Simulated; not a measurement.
**Nb(100) with 4 layers of random Nb-Au, 2x2: scattering by chemical disorder**

How strongly does chemical disorder scatter in Nb(100) with 4 layers of random Nb-Au, 2x2?

Method: plane-wave DFT, PBE, PAW files; ballistic transport by layer matching (Landauer), zero bias; PAW set soft_1.

### Step 1. Set-up

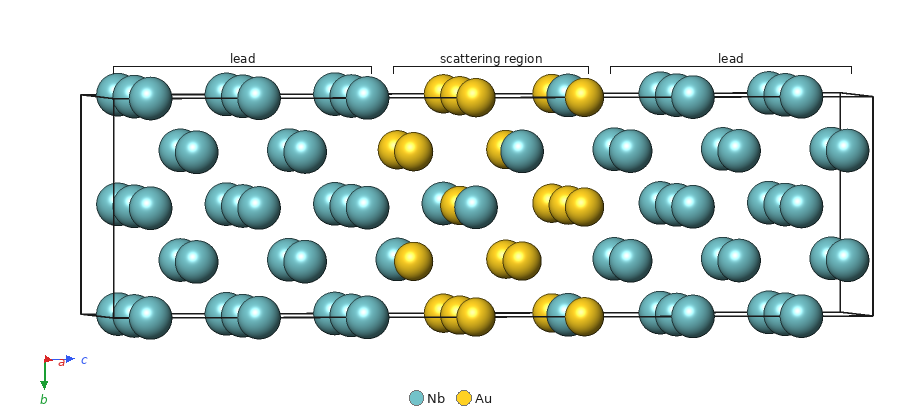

Start, viewed from the side, with the c axis across the page; niobium teal, gold yellow. Some periodic images of atoms are drawn too.

The cell holds 56 atoms: 44 Nb and 12 Au. Cell: a = 6.613 Å, b = 6.613 Å, c = 23.144 Å, α = 90.0°, β = 90.0°, γ = 90.0°. It derives from Nb. Regions: lead, 40 atoms (40 Nb); scattering region, 16 atoms (12 Au and 4 Nb). The structure is stacked along c, and the current runs across the ab planes.

### Step 2. With 4 alloy layers

In 4 layers a share of 0.75 of the sites is given to Au at random. The layers about the cell's end stay perfect and serve as the lead. Energies from -0.05 to 0.05 eV in steps of 0.05 eV are too few for the program's thermal sum, so it prints no conductance; for a metal the transmission near the Fermi level serves, at a fraction of the cost.

e

Input file input.yaml:

```yaml
crystal:
  lattice:
    - [6.6126, 0.0, 0.0]
    - [0.0, 6.6126, 0.0]
    - [0.0, 0.0, 23.1441]
  atoms:
    - { symbol: Nb, position: [0.0, 0.0, 0.0357142857] }
    - { symbol: Nb, position: [0.0, 0.5, 0.0357142857] }
    - { symbol: Nb, position: [0.5, 0.0, 0.0357142857] }
    - { symbol: Nb, position: [0.5, 0.5, 0.0357142857] }
    - { symbol: Nb, position: [0.25, 0.25, 0.1071428571] }
    - { symbol: Nb, position: [0.25, 0.75, 0.1071428571] }
    - { symbol: Nb, position: [0.75, 0.25, 0.1071428571] }
    - { symbol: Nb, position: [0.75, 0.75, 0.1071428571] }
    - { symbol: Nb, position: [0.0, 0.0, 0.1785714286] }
    - { symbol: Nb, position: [0.0, 0.5, 0.1785714286] }
    - { symbol: Nb, position: [0.5, 0.0, 0.1785714286] }
    - { symbol: Nb, position: [0.5, 0.5, 0.1785714286] }
    - { symbol: Nb, position: [0.25, 0.25, 0.25] }
    - { symbol: Nb, position: [0.25, 0.75, 0.25] }
    - { symbol: Nb, position: [0.75, 0.25, 0.25] }
    - { symbol: Nb, position: [0.75, 0.75, 0.25] }
    - { symbol: Nb, position: [0.0, 0.0, 0.3214285714] }
    - { symbol: Nb, position: [0.0, 0.5, 0.3214285714] }
    - { symbol: Nb, position: [0.5, 0.0, 0.3214285714] }
    - { symbol: Nb, position: [0.5, 0.5, 0.3214285714] }
    - { symbol: Au, position: [0.25, 0.25, 0.3928571429] }
    - { symbol: Nb, position: [0.25, 0.75, 0.3928571429] }
    - { symbol: Au, position: [0.75, 0.25, 0.3928571429] }
    - { symbol: Au, position: [0.75, 0.75, 0.3928571429] }
    - { symbol: Au, position: [0.0, 0.0, 0.4642857143] }
    - { symbol: Nb, position: [0.0, 0.5, 0.4642857143] }
    - { symbol: Au, position: [0.5, 0.0, 0.4642857143] }
    - { symbol: Au, position: [0.5, 0.5, 0.4642857143] }
    - { symbol: Au, position: [0.25, 0.25, 0.5357142857] }
    - { symbol: Au, position: [0.25, 0.75, 0.5357142857] }
    - { symbol: Nb, position: [0.75, 0.25, 0.5357142857] }
    - { symbol: Au, position: [0.75, 0.75, 0.5357142857] }
    - { symbol: Au, position: [0.0, 0.0, 0.6071428571] }
    - { symbol: Au, position: [0.0, 0.5, 0.6071428571] }
    - { symbol: Nb, position: [0.5, 0.0, 0.6071428571] }
    - { symbol: Au, position: [0.5, 0.5, 0.6071428571] }
    - { symbol: Nb, position: [0.25, 0.25, 0.6785714286] }
    - { symbol: Nb, position: [0.25, 0.75, 0.6785714286] }
    - { symbol: Nb, position: [0.75, 0.25, 0.6785714286] }
    - { symbol: Nb, position: [0.75, 0.75, 0.6785714286] }
    - { symbol: Nb, position: [0.0, 0.0, 0.75] }
    - { symbol: Nb, position: [0.0, 0.5, 0.75] }
    - { symbol: Nb, position: [0.5, 0.0, 0.75] }
    - { symbol: Nb, position: [0.5, 0.5, 0.75] }
    - { symbol: Nb, position: [0.25, 0.25, 0.8214285714] }
    - { symbol: Nb, position: [0.25, 0.75, 0.8214285714] }
    - { symbol: Nb, position: [0.75, 0.25, 0.8214285714] }
    - { symbol: Nb, position: [0.75, 0.75, 0.8214285714] }
    - { symbol: Nb, position: [0.0, 0.0, 0.8928571429] }
    - { symbol: Nb, position: [0.0, 0.5, 0.8928571429] }
    - { symbol: Nb, position: [0.5, 0.0, 0.8928571429] }
    - { symbol: Nb, position: [0.5, 0.5, 0.8928571429] }
    - { symbol: Nb, position: [0.25, 0.25, 0.9642857143] }
    - { symbol: Nb, position: [0.25, 0.75, 0.9642857143] }
    - { symbol: Nb, position: [0.75, 0.25, 0.9642857143] }
    - { symbol: Nb, position: [0.75, 0.75, 0.9642857143] }
kpoints:
  mp_grid: { grid: [4, 4, 1] }
hamiltonian:
  xc: pbe
  pseudopotentials: { kind: paw, paw: { folder: soft_1 } }
scf:
  occupations: { method: fermi_dirac, width: 0.1 }
output:
  transmission: { leads: [[0, 4]], kmesh: [8, 8], e_range: [-0.05, 0.05], de: 0.05 }
  write_potential: true
  write_density: true
  volumetric_format: npy
```

Run with:

```bash
$ dft run input.yaml --threads 4 --pin off --max-ram 15360MiB --backend cpu --events-out ev --progress --plain --runs-dir out
```

Numbers of over 12 decimals in the logs are rounded to 6 here.

Output:

```text
Engine: dft, aarch64-unknown-linux-gnu
Pseudopotentials: kind: paw
Pseudopotential: Nb, paw, valence charge 13, recommended cutoff 420 eV (normal), soft_1/Nb.paw
Pseudopotential: Au, paw, valence charge 19, recommended cutoff 420 eV (normal), soft_1/Au.paw
Functional definition: PBE
  parameter kappa = 0.804
  parameter beta = 0.066725
  exchange = pbe_x(kappa = kappa, mu = beta*pi^2/3)
  correlation = pbe_c(beta = beta)
Crystal: 56 atoms, lattice volume = 1012.010 Å³
Basis set: ecut = 420 eV, 19757 PW (Γ)
Bands: 480, of which v1, the nominal top of the filled ones, is band 400 counted from 1 (399 counted from 0)
Symmetry: 4 space group operations
Space group: C2/m (ITA 12), of the structure as read, at distance tolerance 1.0e-4 Å
k-points: 7 of 16
Non-local potential: Nb, projectors of the file, l = 0: 3, l = 1: 2, l = 2: 2, l = 3: 1
Non-local potential: Au, projectors of the file, l = 0: 3, l = 1: 2, l = 2: 2, l = 3: 1
PAW form: soft (Blöchl's): semilocal exchange-correlation on the pseudo side does not see the compensation charge
PAW one-centre angular grid: Nb, 590 points (default); XC on 64 Gauss nodes
PAW one-centre angular grid: Au, 590 points (default); XC on 64 Gauss nodes
Initial density: superposition of atomic densities (chi_scale 0.1, normalization cell, long waves of neutral atoms (reshape's long-wave potential 26.18 eV rms, cloud 3.00 Å wide))
Initial wavefunctions: pseudopotential atomic-orbital guess
Functional: x = pbe(κ = 0.804, μ = 0.219515), c = pbe(β = 0.066725)
SCF iter   1: F=—  HF=-358650.114961 eV  |F-HF|=—  |Δ(HF+E_count)|=         —  Δρ=4.51e-1  dr2=4.26e4  ethr=3.10e-3  ⟨swp⟩=6.0  Hψ=11400  notcnv=0
preconditioner: auto → Kerker (q_TF=auto, 2.623 Å⁻¹)  [metal: Δε(μ)=0.005 eV  Ē_g=4.669 eV  σ=0.100 eV  W_gap=0.01  n_scr=302 (ndim 8)  ℏωp=21.9 eV  f_vac=0.000  D(μ)=67.47/eV (n_scr^D=740)]
SCF iter   2: F=—  HF=-358197.985653 eV  |F-HF|=—  |Δ(HF+E_count)|=    4.52e2  Δρ=1.48e-1  dr2=3.29e3  ethr=3.10e-3  ⟨swp⟩=7.7  Hψ=13778  notcnv=0  defer=1
SCF iter   3: F=—  HF=-358142.871297 eV  |F-HF|=—  |Δ(HF+E_count)|=    5.51e1  Δρ=5.85e-2  dr2=1.02e3  ethr=3.10e-3  ⟨swp⟩=7.9  Hψ=12106  notcnv=0
SCF iter   4: F=—  HF=-358125.060574 eV  |F-HF|=—  |Δ(HF+E_count)|=    1.78e1  Δρ=3.14e-2  dr2=1.34e2  ethr=3.10e-3  ⟨swp⟩=6.7  Hψ=10742  notcnv=0  defer=9
SCF iter   5: F=—  HF=-358120.254562 eV  |F-HF|=—  |Δ(HF+E_count)|=    4.81e0  Δρ=1.52e-2  dr2=3.30e1  ethr=3.10e-3  ⟨swp⟩=4.4  Hψ=4590  notcnv=0  defer=9
SCF iter   6: F=—  HF=-358118.302442 eV  |F-HF|=—  |Δ(HF+E_count)|=    1.95e0  Δρ=5.30e-3  dr2=2.35e0  ethr=3.10e-3  ⟨swp⟩=4.3  Hψ=5042  notcnv=0  defer=11
SCF iter   7: F=—  HF=-358118.242317 eV  |F-HF|=—  |Δ(HF+E_count)|=   6.01e-2  Δρ=2.93e-3  dr2=6.75e-1  ethr=2.94e-4  ⟨swp⟩=4.9  Hψ=4734  notcnv=0  defer=13
SCF iter   8: F=—  HF=-358118.197983 eV  |F-HF|=—  |Δ(HF+E_count)|=   4.43e-2  Δρ=1.09e-3  dr2=9.41e-2  ethr=8.44e-5  ⟨swp⟩=2.0  Hψ=3591  notcnv=0  defer=12
SCF iter   9: F=—  HF=-358118.193534 eV  |F-HF|=—  |Δ(HF+E_count)|=   4.45e-3  Δρ=2.79e-4  dr2=4.44e-3  ethr=1.18e-5  ⟨swp⟩=1.9  Hψ=3804  notcnv=0  defer=13
SCF iter  10: F=—  HF=-358118.193311 eV  |F-HF|=—  |Δ(HF+E_count)|=   2.24e-4  Δρ=5.22e-5  dr2=5.56e-5  ethr=5.56e-7  ⟨swp⟩=2.0  Hψ=4727  notcnv=0  defer=13
SCF iter  11: F=—  HF=-358118.192745 eV  |F-HF|=—  |Δ(HF+E_count)|=   5.66e-4  Δρ=1.10e-5  dr2=2.08e-6  ethr=6.95e-9  ⟨swp⟩=2.1  Hψ=6295  notcnv=0  defer=14
SCF iter  12: F=—  HF=-358118.192745 eV  |F-HF|=—  |Δ(HF+E_count)|=   1.50e-8  Δρ=2.53e-6  dr2=2.28e-7  ethr=2.60e-10  ⟨swp⟩=2.0  Hψ=6093  notcnv=0  defer=14
SCF iter  13: F=-358118.192745 eV  HF=-358118.192745 eV  |F-HF|=1.36e-8  |Δ(HF+E_count)|=   9.02e-9  Δρ=7.05e-7  dr2=1.68e-8  ethr=1.25e-11  ⟨swp⟩=13.4  Hψ=12954  notcnv=0
SCF 1 converged in 13 iterations: F = -358118.192745 eV  dr2 = 1.68e-8
  greatest PAW one-centre occupation: 1.000 electrons in one spin orbital (limit 2), on the Au atom at site 35 (counted from 0), in its partial waves of l = 0
transmission: 90 of 882 steps passed
transmission: 180 of 882 steps passed
[...]
transmission: 882 of 882 steps passed
SCF converged after 13 iterations
Free energy (F): -358118.192745 eV
Harris-Foulkes:  -358118.192745 eV  (|F-HF|=1.36e-8)
Internal energy: -358116.191825 eV  (E = F + TS)
E sigma→0 (E₀):  -358117.192285 eV
Entropy (-TS):   -2.000920 eV (-35.731 meV/atom)
Fermi energy:    18.227736 eV
--- Per-component energies (eV) ---
  E_band       = -5942.588495
  E_kinetic    = 23326.397710
  E_local      = -72574.346789  (includes V_loc(G=0)·N_el)
  E_nonlocal   = 5329.652425
  E_hartree    = 29929.598251
  E_xc         = -9878.671027
  E_vxc        = -11970.765824  (∫ρ·V_xc dr)
  E_paw        = -252379.831165  (= ΣΔE_a)
  E_vpaw       = -9912.724262  (= ΣTr[D̂ρ^β])
  E_aug_tail   = 0.021072  (compensation charges beyond the density's cutoff)
  E_ewald      = -81869.012303
  E_smearing   = -2.000920  (= −TS)
  E_closure    = 0.000000  (closes the sum)
  Σ components = -358118.192745   (vs F -358118.192745, Δ=0.00e0)
--- Band table (eV; the first three rows and the last of 7) ---
  k-point 0: bands = [... 396 lower, 18.5632, 18.5846, 18.5900, 18.6140, 18.6242, 18.6598, 18.6825, 18.6922, ... 76 higher]
  k-point 1: bands = [... 396 lower, 18.3418, 18.3619, 18.4028, 18.4492, 18.4760, 18.4977, 18.5525, 18.5568, ... 76 higher]
  k-point 2: bands = [... 396 lower, 18.1396, 18.1548, 18.1600, 18.1990, 18.2141, 18.2215, 18.2659, 18.2887, ... 76 higher]
  k-point 6: bands = [... 396 lower, 17.5944, 17.6234, 17.6271, 17.6576, 17.6670, 17.7050, 17.7908, 17.8029, ... 76 higher]
--- Transmission ---
  basis      : 385 plane waves across, 42 finite elements along
  points     : 21, standing for a mesh of 8 x 8
  energies   : 3 from -0.050000 to 0.050000 eV about the Fermi level, 0.050000 eV apart; the leads are filled to 0.000000 eV, and channels, transmission and decay are at 0.000000 eV
  crystal 0  : Nb4, at the sites [0, 4], period 1.6531 Å, over 16.53 Å; its Hamiltonian steps by up to 23.9 meV
    offset         : up to 0.0000 Å between an atom of the period and one for which it stands
    channels       : 1.085938e1 a spin
    conductance    : none, the energies end too early or step too widely for 300 K: set another output.transmission.e_range or a lower de, or, where they end at an eighth of basis.ecutwfc, a higher one
  junction   : crystal 0 to crystal 0, 0.70 to 22.19 Å
    transmission   : 3.074582e0 a spin
    conductance    : none, the energies end too early or step too widely for 300 K: set another output.transmission.e_range or a lower de, or, where they end at an eighth of basis.ecutwfc, a higher one
```

Run time: 10 min. Hardware: 4 threads of Arm Neoverse V2, shared host; peak memory 8.9 GiB; 33 min of CPU time.

Reading the cycles: dr2 is the Hartree energy of the density residual (eV), the measure of convergence; HF is the Harris–Foulkes estimate of the energy, which meets the free energy F at convergence.

This step gave:

```yaml
free_energy: -358118.1927 eV
energy_at_zero_smearing: -358117.1923 eV
fermi_energy: 18.23 eV
cell_area: 43.73 Å²
transmission_per_spin_nearest_the_fermi_level: 3.075
open_channels_per_spin_nearest_the_fermi_level: 10.86
step_of_the_lead_s_potential: 23.9 meV
```

Per spin. Table of transmission, zone mean by energy, zero at the Fermi level:

```csv
energy (eV),"transmission, zone mean"
-0.0500,3.17
0.0000,3.07
0.0500,3.05
```

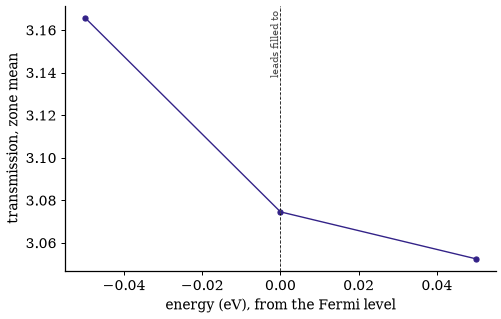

Transmission, zone mean against energy.

Per spin. Table of open channels, zone mean, lead by energy, zero at the Fermi level:

```csv
energy (eV),"open channels, zone mean, lead"
-0.0500,11.7
0.0000,10.9
0.0500,10.2
```

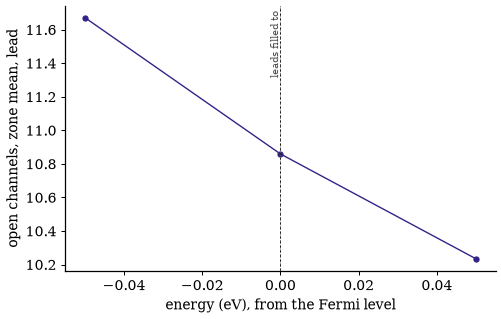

Open channels, zone mean, lead against energy.

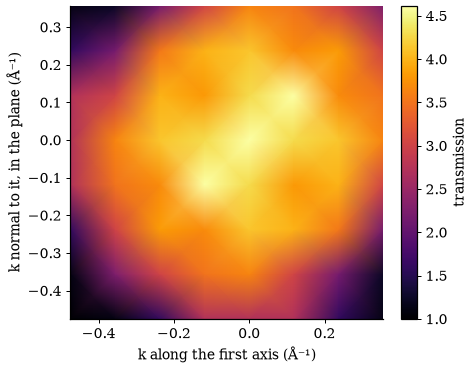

Transmission over k1 and k2. At 0.0000 eV from the Fermi level.

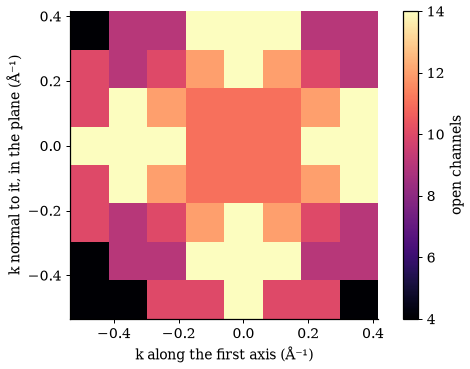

Open channels over k1 and k2. At 0.0000 eV from the Fermi level.

Over the solved energies the transmission per spin lies between 3.05 and 3.17, out of 10.9 channels of the lead on average (up to 11.7).

(Continued in part 2 of 2.)

[Logs are printed without paths, hosts, clocks, repeated set-up lines and the standing remarks that a program may print on its own settings, such as how far it seeks lower states.]

[Hosts, paths, dates, database ids (printed as entryN), source tags and the programs' standing remarks are cut or masked in the printed files.]
